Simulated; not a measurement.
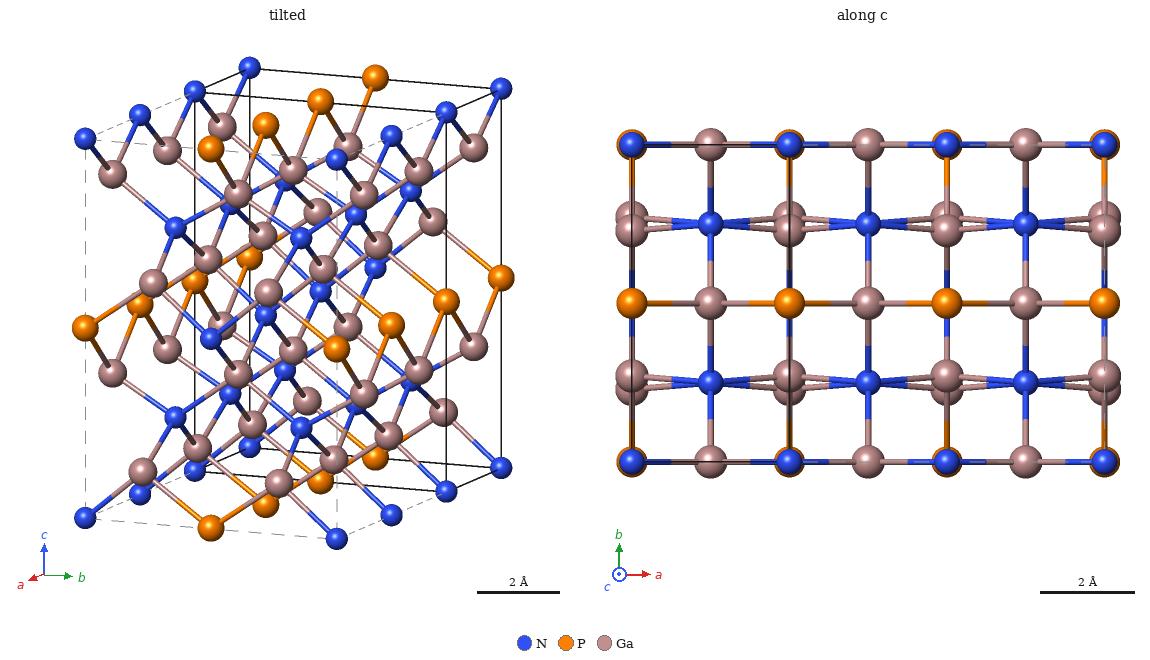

Ball-and-stick representation of a periodic structure, projected slightly off an axis and along the c axis. One conventional unit cell is drawn solid; the view covers 3×1×1 cells.

Ga₄PN₃, space group Amm2 (No. 38), a = 3.35 Å, b = 6.75 Å, c = 9.49 Å, α = 90.00°, β = 90.00°, γ = 90.00°.

Setup: difference of finished runs, DFT, HSE06, plane waves, PAW; E_cut = 420 eV.

What is the band gap, if any?

A semiconductor at this level, with a gap of 0.05 eV.

Its origin is a structure type filled with these elements by a generator (whether the compound takes this form wasn't checked). Earlier steps of the study may have refined or changed the cell and positions. The program was used for an electronic-structure calculation on it.
